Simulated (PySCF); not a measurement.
## Frequency calculation of CH2GaN (part 1 of 2)

CH2GaN, SMILES N#[C][GaH2], computed with HF/6-311G*, RHF, dispersion D3(0), sfX2C (PySCF 2.14.0).

The geometry was optimised with HF/6-311G* symmetrised. Figures and captions count atoms from 1; the log counts them from 0 in places.

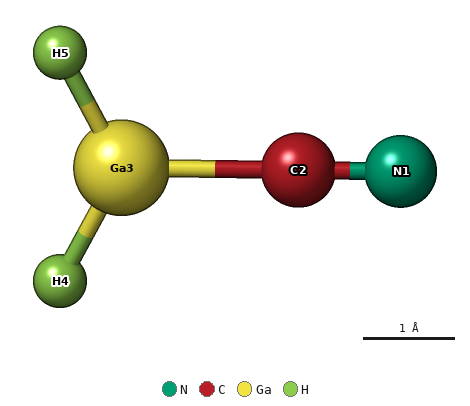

Figure 1. The structure as given in the input (ball-and-stick view, seen at a tilt; atoms are numbered from 1 in the order of the input). Sticks mark near contacts. Bond lengths as drawn: C–Ga 1.96 Å, C–N 1.14 Å and Ga–H 1.55 Å.

## The input (calc.py)
```python
from pyscf import gto, scf, symm
from pyscf.hessian import thermo

mol = gto.M(
    atom=[
    ('N', (1.729425, -1.078935, 1.319279)),
    ('C', (0.920974, -0.574548, 0.702639)),
    ('Ga', (-0.478174, 0.298315, -0.364785)),
    ('H', (-1.705240, -0.571851, -0.725815)),
    ('H', (-0.224764, 1.775912, -0.746513)),
],
    verbose=4,
    basis='6-311g*',
    max_memory=1860,
    spin=0,
)

mf = scf.RHF(mol)
mf = mf.sfx2c1e()
mf.disp = 'd3zero'
mf.kernel()

e_final = mf.e_tot
print('E = %.10f Eh' % e_final)
hess = mf.Hessian().kernel()
modes = thermo.harmonic_analysis(mol, hess)
thermo.dump_normal_mode(mol, modes)
symm.geom.TOLERANCE = 1e-3  # for the symmetry number
th = thermo.thermo(mf, modes['freq_au'], 350, 101325)
thermo.dump_thermo(mol, th)
```

Launch command:
```bash
OMP_NUM_THREADS=1 python calc.py
```

## What the program printed
```
PySCF version 2.14.0

[INPUT] num. atoms = 5
[INPUT] num. electrons = 46
[INPUT] charge = 0
[INPUT] spin (= nelec alpha-beta = 2S) = 0
[INPUT] symmetry False subgroup None
[INPUT] Mole.unit = angstrom
[INPUT] Symbol           X                Y                Z      unit          X                Y                Z       unit  Magmom
[INPUT]  1 N      1.729425000000  -1.078935000000   1.319279000000 AA    3.268139602976  -2.038891656208   2.493075991890 Bohr   0.0
[INPUT]  2 C      0.920974000000  -0.574548000000   0.702639000000 AA    1.740388627845  -1.085738365417   1.327795274438 Bohr   0.0
[INPUT]  3 Ga    -0.478174000000   0.298315000000  -0.364785000000 AA   -0.903617899888   0.563733648850  -0.689343744349 Bohr   0.0
[INPUT]  4 H     -1.705240000000  -0.571851000000  -0.725815000000 AA   -3.222436576653  -1.080641774059  -1.371591567101 Bohr   0.0
[INPUT]  5 H     -0.224764000000   1.775912000000  -0.746513000000 AA   -0.424742402662   3.355987301329  -1.410705118427 Bohr   0.0

nuclear repulsion = 132.097676525382
number of shells = 40
number of NR pGTOs = 156
number of NR cGTOs = 86
basis = 6-311g*
ecp = {}

******** <class 'pyscf.x2c.sfx2c1e.sfX2C1eRHF'> ********
method = sfX2C1eRHF
initial guess = minao
damping factor = 0
level_shift factor = 0
DIIS = <class 'pyscf.scf.diis.CDIIS'>
diis_start_cycle = 1
diis_space = 8
diis_damp = 0
SCF conv_tol = 1e-09
SCF conv_tol_grad = None
SCF max_cycles = 50
direct_scf = True
direct_scf_tol = 1e-13

******** <class 'pyscf.x2c.sfx2c1e.SpinFreeX2CHelper'> ********
approx = 1e
xuncontract = 1
Set gradient conv threshold to 3.16228e-05
Initial guess from minao.
Calc dispersion correction with DFTD3.
Parameters: xc=hf, version=d3zero, atm=False
init E= -2033.57956695353
  HOMO = -0.330159466976769  LUMO = -0.0262306728616954  gap/eV = 8.27032
cycle= 1 E= -2033.56782661682  delta_E= 0.0117  |g|= 0.48  |ddm|= 1.81
  HOMO = -0.447393639665967  LUMO = -0.0276722008353574  gap/eV = 11.42120
cycle= 2 E= -2033.60356198407  delta_E= -0.0357  |g|= 0.432  |ddm|= 0.603
  HOMO = -0.457846038576076  LUMO = -0.0042976717644001  gap/eV = 12.34168
cycle= 3 E= -2033.63444057067  delta_E= -0.0309  |g|= 0.0461  |ddm|= 0.223
  HOMO = -0.453449441477166  LUMO = 0.00515756851465854  gap/eV = 12.47933
cycle= 4 E= -2033.63559484704  delta_E= -0.00115  |g|= 0.0134  |ddm|= 0.0981
  HOMO = -0.454495711083459  LUMO = 0.00471041979408926  gap/eV = 12.49564
cycle= 5 E= -2033.63564555548  delta_E= -5.07e-05  |g|= 0.00768  |ddm|= 0.0187
  HOMO = -0.454477942462731  LUMO = 0.00449727293339186  gap/eV = 12.48935
cycle= 6 E= -2033.63565513378  delta_E= -9.58e-06  |g|= 0.00206  |ddm|= 0.00441
  HOMO = -0.454460426149467  LUMO = 0.00454285413812805  gap/eV = 12.49012
cycle= 7 E= -2033.63565724485  delta_E= -2.11e-06  |g|= 0.00064  |ddm|= 0.00285
  HOMO = -0.454518118898494  LUMO = 0.00458264581764722  gap/eV = 12.49277
cycle= 8 E= -2033.63565768284  delta_E= -4.38e-07  |g|= 0.000308  |ddm|= 0.000995
  HOMO = -0.454518195613684  LUMO = 0.00459699705507921  gap/eV = 12.49316
cycle= 9 E= -2033.63565783377  delta_E= -1.51e-07  |g|= 0.000137  |ddm|= 0.000602
  HOMO = -0.454538487256849  LUMO = 0.00459888327915037  gap/eV = 12.49376
cycle= 10 E= -2033.6356578628  delta_E= -2.9e-08  |g|= 2.88e-05  |ddm|= 0.000341
  HOMO = -0.454541028204441  LUMO = 0.00459802758496841  gap/eV = 12.49381
cycle= 11 E= -2033.63565786351  delta_E= -7.07e-10  |g|= 2.54e-06  |ddm|= 6.66e-05
  HOMO = -0.454540967353892  LUMO = 0.00459805360554766  gap/eV = 12.49381
```

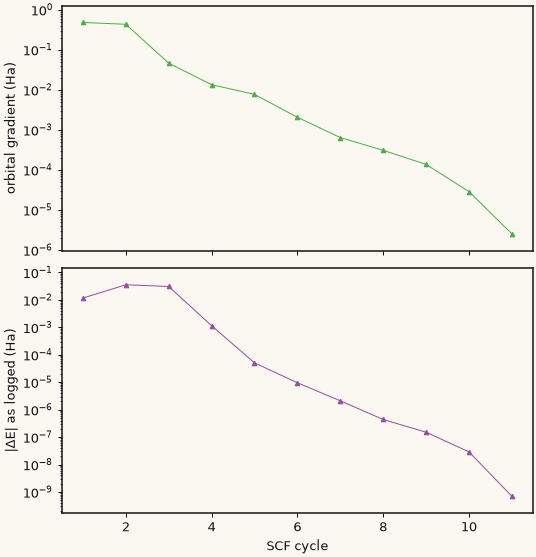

Figure 2. Convergence of the self-consistent field: orbital gradient and size of the energy change against the SCF cycle. The residual falls at every step.

```
Extra cycle  E= -2033.63565786351  delta_E= -4.09e-12  |g|= 9.6e-07  |ddm|= 5.65e-06
converged SCF energy = -2033.63565786351
E = -2033.6356578635 Eh
Calc dispersion correction with DFTD3.
Parameters: xc=hf, version=d3zero, atm=False

WARN: DFTD3 does not support analytical Hessian, using finite difference

WARN: Mole.unit (angstrom) is changed to Bohr

New geometry
   1 N      1.729430291772  -1.078935000000   1.319279000000 AA    3.268149602976  -2.038891656208   2.493075991890 Bohr
   2 C      0.920974000000  -0.574548000000   0.702639000000 AA    1.740388627845  -1.085738365417   1.327795274438 Bohr
   3 Ga    -0.478174000000   0.298315000000  -0.364785000000 AA   -0.903617899888   0.563733648850  -0.689343744349 Bohr
   4 H     -1.705240000000  -0.571851000000  -0.725815000000 AA   -3.222436576653  -1.080641774059  -1.371591567101 Bohr
   5 H     -0.224764000000   1.775912000000  -0.746513000000 AA   -0.424742402662   3.355987301329  -1.410705118427 Bohr
New geometry
   1 N      1.729419708228  -1.078935000000   1.319279000000 AA    3.268129602976  -2.038891656208   2.493075991890 Bohr
   2 C      0.920974000000  -0.574548000000   0.702639000000 AA    1.740388627845  -1.085738365417   1.327795274438 Bohr
   3 Ga    -0.478174000000   0.298315000000  -0.364785000000 AA   -0.903617899888   0.563733648850  -0.689343744349 Bohr
   4 H     -1.705240000000  -0.571851000000  -0.725815000000 AA   -3.222436576653  -1.080641774059  -1.371591567101 Bohr
   5 H     -0.224764000000   1.775912000000  -0.746513000000 AA   -0.424742402662   3.355987301329  -1.410705118427 Bohr
New geometry
   1 N      1.729425000000  -1.078929708228   1.319279000000 AA    3.268139602976  -2.038881656208   2.493075991890 Bohr
   2 C      0.920974000000  -0.574548000000   0.702639000000 AA    1.740388627845  -1.085738365417   1.327795274438 Bohr
   3 Ga    -0.478174000000   0.298315000000  -0.364785000000 AA   -0.903617899888   0.563733648850  -0.689343744349 Bohr
   4 H     -1.705240000000  -0.571851000000  -0.725815000000 AA   -3.222436576653  -1.080641774059  -1.371591567101 Bohr
   5 H     -0.224764000000   1.775912000000  -0.746513000000 AA   -0.424742402662   3.355987301329  -1.410705118427 Bohr
New geometry
   1 N      1.729425000000  -1.078940291772   1.319279000000 AA    3.268139602976  -2.038901656208   2.493075991890 Bohr
   2 C      0.920974000000  -0.574548000000   0.702639000000 AA    1.740388627845  -1.085738365417   1.327795274438 Bohr
   3 Ga    -0.478174000000   0.298315000000  -0.364785000000 AA   -0.903617899888   0.563733648850  -0.689343744349 Bohr
   4 H     -1.705240000000  -0.571851000000  -0.725815000000 AA   -3.222436576653  -1.080641774059  -1.371591567101 Bohr
   5 H     -0.224764000000   1.775912000000  -0.746513000000 AA   -0.424742402662   3.355987301329  -1.410705118427 Bohr
New geometry
   1 N      1.729425000000  -1.078935000000   1.319284291772 AA    3.268139602976  -2.038891656208   2.493085991890 Bohr
   2 C      0.920974000000  -0.574548000000   0.702639000000 AA    1.740388627845  -1.085738365417   1.327795274438 Bohr
   3 Ga    -0.478174000000   0.298315000000  -0.364785000000 AA   -0.903617899888   0.563733648850  -0.689343744349 Bohr
   4 H     -1.705240000000  -0.571851000000  -0.725815000000 AA   -3.222436576653  -1.080641774059  -1.371591567101 Bohr
   5 H     -0.224764000000   1.775912000000  -0.746513000000 AA   -0.424742402662   3.355987301329  -1.410705118427 Bohr
New geometry
   1 N      1.729425000000  -1.078935000000   1.319273708228 AA    3.268139602976  -2.038891656208   2.493065991890 Bohr
   2 C      0.920974000000  -0.574548000000   0.702639000000 AA    1.740388627845  -1.085738365417   1.327795274438 Bohr
   3 Ga    -0.478174000000   0.298315000000  -0.364785000000 AA   -0.903617899888   0.563733648850  -0.689343744349 Bohr
   4 H     -1.705240000000  -0.571851000000  -0.725815000000 AA   -3.222436576653  -1.080641774059  -1.371591567101 Bohr
   5 H     -0.224764000000   1.775912000000  -0.746513000000 AA   -0.424742402662   3.355987301329  -1.410705118427 Bohr
New geometry
   1 N      1.729425000000  -1.078935000000   1.319279000000 AA    3.268139602976  -2.038891656208   2.493075991890 Bohr
   2 C      0.920979291772  -0.574548000000   0.702639000000 AA    1.740398627845  -1.085738365417   1.327795274438 Bohr
   3 Ga    -0.478174000000   0.298315000000  -0.364785000000 AA   -0.903617899888   0.563733648850  -0.689343744349 Bohr
   4 H     -1.705240000000  -0.571851000000  -0.725815000000 AA   -3.222436576653  -1.080641774059  -1.371591567101 Bohr
   5 H     -0.224764000000   1.775912000000  -0.746513000000 AA   -0.424742402662   3.355987301329  -1.410705118427 Bohr
New geometry
   1 N      1.729425000000  -1.078935000000   1.319279000000 AA    3.268139602976  -2.038891656208   2.493075991890 Bohr
   2 C      0.920968708228  -0.574548000000   0.702639000000 AA    1.740378627845  -1.085738365417   1.327795274438 Bohr
   3 Ga    -0.478174000000   0.298315000000  -0.364785000000 AA   -0.903617899888   0.563733648850  -0.689343744349 Bohr
   4 H     -1.705240000000  -0.571851000000  -0.725815000000 AA   -3.222436576653  -1.080641774059  -1.371591567101 Bohr
   5 H     -0.224764000000   1.775912000000  -0.746513000000 AA   -0.424742402662   3.355987301329  -1.410705118427 Bohr
New geometry
   1 N      1.729425000000  -1.078935000000   1.319279000000 AA    3.268139602976  -2.038891656208   2.493075991890 Bohr
   2 C      0.920974000000  -0.574542708228   0.702639000000 AA    1.740388627845  -1.085728365417   1.327795274438 Bohr
   3 Ga    -0.478174000000   0.298315000000  -0.364785000000 AA   -0.903617899888   0.563733648850  -0.689343744349 Bohr
   4 H     -1.705240000000  -0.571851000000  -0.725815000000 AA   -3.222436576653  -1.080641774059  -1.371591567101 Bohr
   5 H     -0.224764000000   1.775912000000  -0.746513000000 AA   -0.424742402662   3.355987301329  -1.410705118427 Bohr
New geometry
   1 N      1.729425000000  -1.078935000000   1.319279000000 AA    3.268139602976  -2.038891656208   2.493075991890 Bohr
   2 C      0.920974000000  -0.574553291772   0.702639000000 AA    1.740388627845  -1.085748365417   1.327795274438 Bohr
   3 Ga    -0.478174000000   0.298315000000  -0.364785000000 AA   -0.903617899888   0.563733648850  -0.689343744349 Bohr
   4 H     -1.705240000000  -0.571851000000  -0.725815000000 AA   -3.222436576653  -1.080641774059  -1.371591567101 Bohr
   5 H     -0.224764000000   1.775912000000  -0.746513000000 AA   -0.424742402662   3.355987301329  -1.410705118427 Bohr
New geometry
   1 N      1.729425000000  -1.078935000000   1.319279000000 AA    3.268139602976  -2.038891656208   2.493075991890 Bohr
   2 C      0.920974000000  -0.574548000000   0.702644291772 AA    1.740388627845  -1.085738365417   1.327805274438 Bohr
   3 Ga    -0.478174000000   0.298315000000  -0.364785000000 AA   -0.903617899888   0.563733648850  -0.689343744349 Bohr
   4 H     -1.705240000000  -0.571851000000  -0.725815000000 AA   -3.222436576653  -1.080641774059  -1.371591567101 Bohr
   5 H     -0.224764000000   1.775912000000  -0.746513000000 AA   -0.424742402662   3.355987301329  -1.410705118427 Bohr
New geometry
   1 N      1.729425000000  -1.078935000000   1.319279000000 AA    3.268139602976  -2.038891656208   2.493075991890 Bohr
   2 C      0.920974000000  -0.574548000000   0.702633708228 AA    1.740388627845  -1.085738365417   1.327785274438 Bohr
   3 Ga    -0.478174000000   0.298315000000  -0.364785000000 AA   -0.903617899888   0.563733648850  -0.689343744349 Bohr
   4 H     -1.705240000000  -0.571851000000  -0.725815000000 AA   -3.222436576653  -1.080641774059  -1.371591567101 Bohr
   5 H     -0.224764000000   1.775912000000  -0.746513000000 AA   -0.424742402662   3.355987301329  -1.410705118427 Bohr
New geometry
   1 N      1.729425000000  -1.078935000000   1.319279000000 AA    3.268139602976  -2.038891656208   2.493075991890 Bohr
   2 C      0.920974000000  -0.574548000000   0.702639000000 AA    1.740388627845  -1.085738365417   1.327795274438 Bohr
   3 Ga    -0.478168708228   0.298315000000  -0.364785000000 AA   -0.903607899888   0.563733648850  -0.689343744349 Bohr
   4 H     -1.705240000000  -0.571851000000  -0.725815000000 AA   -3.222436576653  -1.080641774059  -1.371591567101 Bohr
   5 H     -0.224764000000   1.775912000000  -0.746513000000 AA   -0.424742402662   3.355987301329  -1.410705118427 Bohr
New geometry
   1 N      1.729425000000  -1.078935000000   1.319279000000 AA    3.268139602976  -2.038891656208   2.493075991890 Bohr
   2 C      0.920974000000  -0.574548000000   0.702639000000 AA    1.740388627845  -1.085738365417   1.327795274438 Bohr
   3 Ga    -0.478179291772   0.298315000000  -0.364785000000 AA   -0.903627899888   0.563733648850  -0.689343744349 Bohr
   4 H     -1.705240000000  -0.571851000000  -0.725815000000 AA   -3.222436576653  -1.080641774059  -1.371591567101 Bohr
   5 H     -0.224764000000   1.775912000000  -0.746513000000 AA   -0.424742402662   3.355987301329  -1.410705118427 Bohr
New geometry
   1 N      1.729425000000  -1.078935000000   1.319279000000 AA    3.268139602976  -2.038891656208   2.493075991890 Bohr
   2 C      0.920974000000  -0.574548000000   0.702639000000 AA    1.740388627845  -1.085738365417   1.327795274438 Bohr
   3 Ga    -0.478174000000   0.298320291772  -0.364785000000 AA   -0.903617899888   0.563743648850  -0.689343744349 Bohr
   4 H     -1.705240000000  -0.571851000000  -0.725815000000 AA   -3.222436576653  -1.080641774059  -1.371591567101 Bohr
   5 H     -0.224764000000   1.775912000000  -0.746513000000 AA   -0.424742402662   3.355987301329  -1.410705118427 Bohr
New geometry
   1 N      1.729425000000  -1.078935000000   1.319279000000 AA    3.268139602976  -2.038891656208   2.493075991890 Bohr
   2 C      0.920974000000  -0.574548000000   0.702639000000 AA    1.740388627845  -1.085738365417   1.327795274438 Bohr
   3 Ga    -0.478174000000   0.298309708228  -0.364785000000 AA   -0.903617899888   0.563723648850  -0.689343744349 Bohr
   4 H     -1.705240000000  -0.571851000000  -0.725815000000 AA   -3.222436576653  -1.080641774059  -1.371591567101 Bohr
   5 H     -0.224764000000   1.775912000000  -0.746513000000 AA   -0.424742402662   3.355987301329  -1.410705118427 Bohr
New geometry
   1 N      1.729425000000  -1.078935000000   1.319279000000 AA    3.268139602976  -2.038891656208   2.493075991890 Bohr
   2 C      0.920974000000  -0.574548000000   0.702639000000 AA    1.740388627845  -1.085738365417   1.327795274438 Bohr
   3 Ga    -0.478174000000   0.298315000000  -0.364779708228 AA   -0.903617899888   0.563733648850  -0.689333744349 Bohr
   4 H     -1.705240000000  -0.571851000000  -0.725815000000 AA   -3.222436576653  -1.080641774059  -1.371591567101 Bohr
   5 H     -0.224764000000   1.775912000000  -0.746513000000 AA   -0.424742402662   3.355987301329  -1.410705118427 Bohr
New geometry
   1 N      1.729425000000  -1.078935000000   1.319279000000 AA    3.268139602976  -2.038891656208   2.493075991890 Bohr
   2 C      0.920974000000  -0.574548000000   0.702639000000 AA    1.740388627845  -1.085738365417   1.327795274438 Bohr
```

Timing: the PySCF run behind this (5 atoms in its input) took 2.4 min (wall time) on one thread of Intel Xeon at 2.5 GHz (Skylake/Cascade Lake). The host was shared, so the time is rough.
